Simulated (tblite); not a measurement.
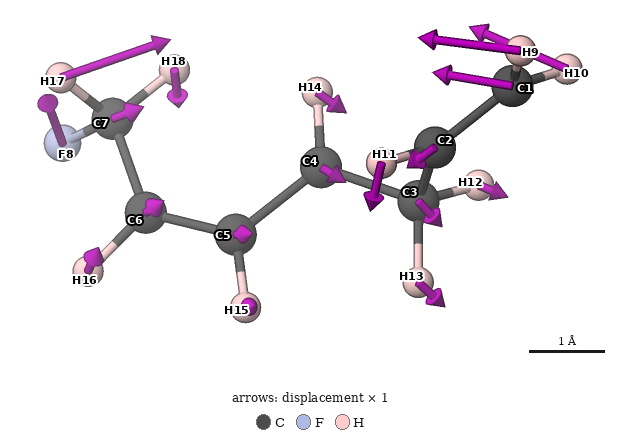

This is a relaxation of C$_{7}$H$_{10}$F (charge +1). The starting structure is drawn; purple arrows show the displacements, at their true length. The two geometries are superimposed by the best rigid fit.

A ball-and-stick model, seen at a tilt.

These are results of GFN2-xTB geometry optimisation, gas phase (tblite), not measurements. 

> What happened in the run?

After 132 geometry steps the energy has fallen by 54.9 kJ/mol. The largest move after the best rigid fit is that of H17, 1.57 Å. By element the largest moves are H 1.57 Å, F 1.36 Å, C 1.14 Å. Some distances before and after: C2–C4 2.466 → 1.769 Å, C3–C4 1.511 → 1.452 Å, C2–C3 1.500 → 1.532 Å, C4–C5 1.453 → 1.427 Å. Among the angles between lasting bonds that change: C2–C3–C4 110.0° → 72.7°, C4–C3–H12 107.7° → 117.7°, C4–C3–H13 111.0° → 118.2°. Groups turn about C6–C7 by about 55°, C2–C3 by about 30°.

Timing: the GFN2-xTB geometry optimisation behind this (18 atoms in its input) took 0.86 s (wall time) on one thread of Intel Xeon Platinum 8488C, with a peak memory of 0.18 GiB. The host was shared with other jobs, which can slow a run.
